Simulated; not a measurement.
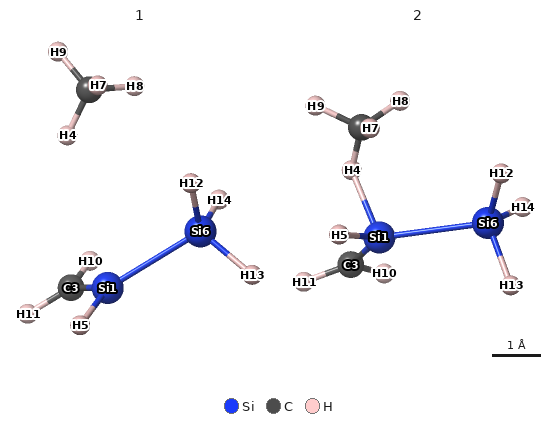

Two geometries of C₂H₁₀Si₂ (started from a transition state, displaced along its imaginary mode), drawn at one scale. One is the start of a relaxation, the other its converged end. Style: ball-and-stick. Shown at a tilt.

Computed with RKS PBE0-D4/def2-TZVP. Set-up: force threshold 0.005 eV/Å; at most 200 steps.

Q: Which one is relaxed?

A: Structure 1 is the relaxed one. An H atom moves most after the best rigid fit: 1.96 Å. Largest moves by element: H 1.96 Å, Si 1.09 Å, C 0.82 Å. Near-neighbour distances that change, for instance: C–Si 2.370 → 4.248 Å, H–Si 1.733 → 3.438 Å, C–H 1.160 → 1.090 Å, Si–Si 2.368 → 2.322 Å. Bonds break, among them: H–Si (1.73 → 3.44 Å). Among the angles between lasting bonds that change: H–C–H 97.2° → 109.5°, H–C–H 119.5° → 109.6°, H–Si–Si 110.4° → 118.5°. Among other motions, groups turn about Si–Si by about 25°. Over 56 accepted moves (70 points after the start) the energy falls by 34.8 kcal/mol. The largest force component goes from 4 to 0.0035 eV/Å. The line search rejected the trial steps at points 7, 19, 21, 22, 34, 38, 48, 54 and more of the run, counted from 0. The forces were under the threshold at step 64 (counted from 0), but the run went on from there. Cost: 96 s on 8 threads of Arm Neoverse V2, on a shared host.
